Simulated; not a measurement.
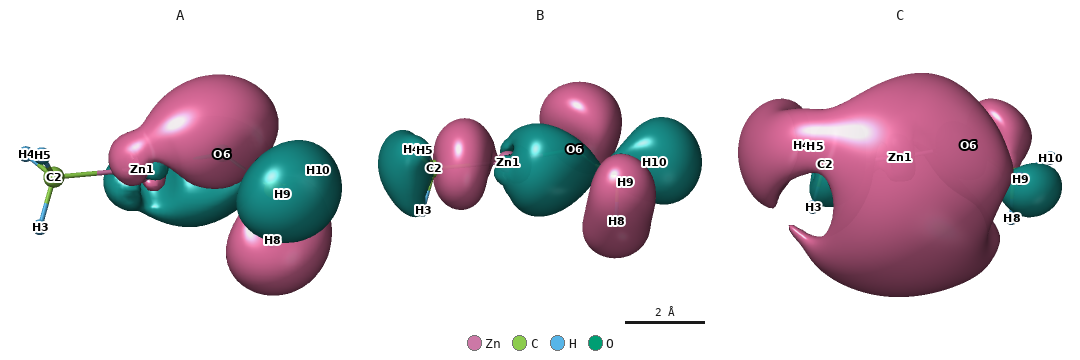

*C$_{2}$H$_{6}$OZn (ZnMe(OMe)). Three frontier orbitals at ±0.05 Å⁻³ᐟ² (teal and pink are the two phases), in no order.*

Geometry: PBE-D4/def2-SVP.

Theory: RKS PBE0-D4/def2-TZVP.

```xyz
10

Zn    0.2787   -0.0082    0.5578
C     0.0219   -0.7915    2.2987
H    -1.0570   -0.8778    2.5395
H     0.4988   -0.1654    3.0801
H     0.4687   -1.8051    2.3481
O     0.6717    0.8021   -0.9898
C    -0.0627    0.7197   -2.1769
H    -1.1130    1.1036   -2.0936
H    -0.1363   -0.3163   -2.5987
H     0.4292    1.3388   -2.9652
```

Q: Which picture is the HOMO−1, the HOMO and the LUMO?

A: B is the HOMO−1 (−7.42 eV). By Hirshfeld shares it lies mainly on O6 (about 55 %), C7 (about 15 %), H10 (about 10 %), Zn1 (about 10 %) and C2 (about 5 %). A is the HOMO (−7.11 eV). Its weight (Hirshfeld) is mainly on O6 (about 65 %), C7 (about 15 %), Zn1 (about 10 %), H9 (about 5 %) and H8 (about 5 %). C is the LUMO (−0.34 eV). By Hirshfeld shares it lies mainly on Zn1 (about 55 %), C2 (about 15 %) and O6 (about 10 %).

Q: What is the HOMO–LUMO gap?

A: 6.77 eV between the orbital energies.

Cost: the PBE0-D4/def2-TZVP single point behind this (10 atoms in its input) took 2.4 s of wall time on 4 threads of Intel Xeon at 2.7 GHz. Command: `dft run in.yaml --threads 4 --pin off --events-out ev --progress --plain --max-ram 3916MiB`. The host was shared, and the program was a development build.
